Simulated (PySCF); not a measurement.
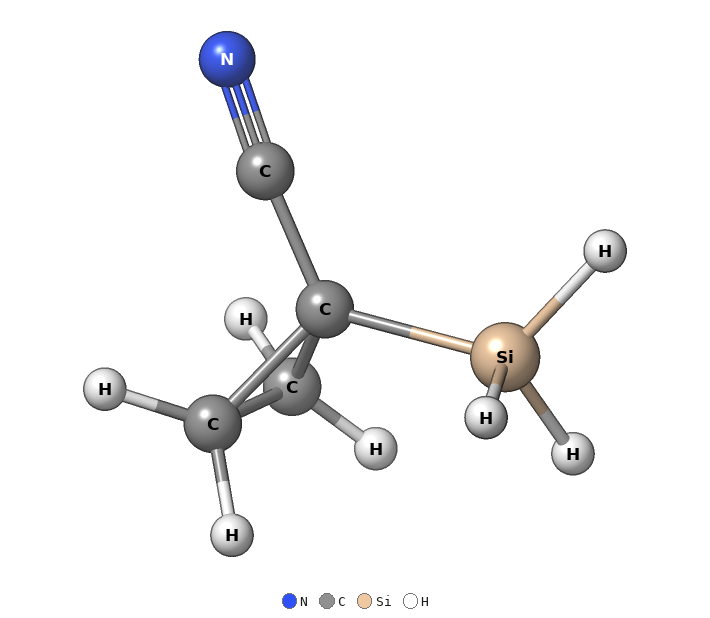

Geometry: a frame of a GFN2-xTB molecular-dynamics simulation, not a minimum. Level of theory: PBE0/pcSseg-1, gas phase (PySCF 2.14.0).

### Give the dipole moment at this level.

4.08 D.

### What is the HOMO energy (Kohn–Sham orbital)?

−8.37 eV.

### Give the HOMO–LUMO gap at this level.

8.27 eV.

Run time: the PBE0/pcSseg-1 NMR shielding run behind this (13 atoms in its input) took 59 s (wall time) on one thread (processor not recorded).
